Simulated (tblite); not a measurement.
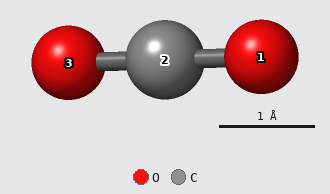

The input geometry (ball-and-stick view, seen at a tilt; atoms are numbered from 1 in the order of the input).

## CO₂ (charge +1): frequency calculation

CO₂, charge +1, multiplicity 2, computed with GFN2-xTB harmonic vibrations, gas phase (tblite 0.8.0).

**Input file**
```
{"job": {"kind": "ir", "xc": "GFN2-xTB", "basis": "xTB"}, "charge": 1, "multiplicity": 2}
O     -0.852011     1.059453    -0.004859
C     -0.083791     0.201801    -0.012492
O      0.684458    -0.655794    -0.020121
```

The first line tells a small driver script what to run in tblite; the rest is the geometry in Å.

Run on 1 CPU thread, shared host.

Run as:
```bash
OMP_NUM_THREADS=1 python <driver script> task.json out
```

**The program's output**
```
mode    cm-1     km/mol
  1     544.4     43.93
  2     544.6     43.94
  3    1386.6      0.00
  4    2059.8     62.35
ZPE 27.127  H(298)-E 36.840  G(298)-E -30.805 kJ/mol  S 226.88 J/(mol K)
```

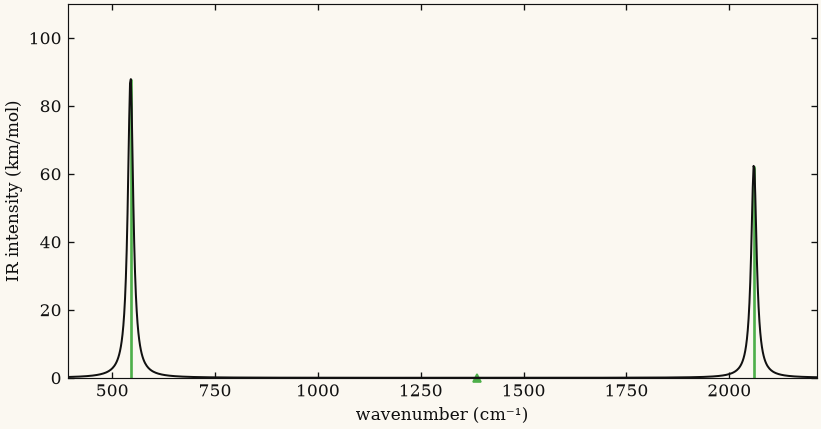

Harmonic infrared spectrum, unscaled: sticks (degenerate modes added up, dark ones marked on the axis) with a Lorentzian envelope of 16 cm⁻¹ full width, scaled to the tallest stick. 4 modes from 544 to 2060 cm⁻¹, none imaginary. The strongest line is at 544 cm⁻¹ (88 km/mol). All modes, in cm⁻¹ (km/mol): 544 (44), 545 (44), 1387 (0.0), 2060 (62).

**Key numbers**

- outcome: converged
- total energy: −261.0267 eV
- zero-point energy: 6.4840 kcal/mol
- peak memory: 0.4 GiB

Run time: a run of the GFN2-xTB harmonic vibrations calculation behind this (3 atoms in its input) took 0.07 s of wall time on one thread of Arm Neoverse V1. The machine was shared, so the time is rough.
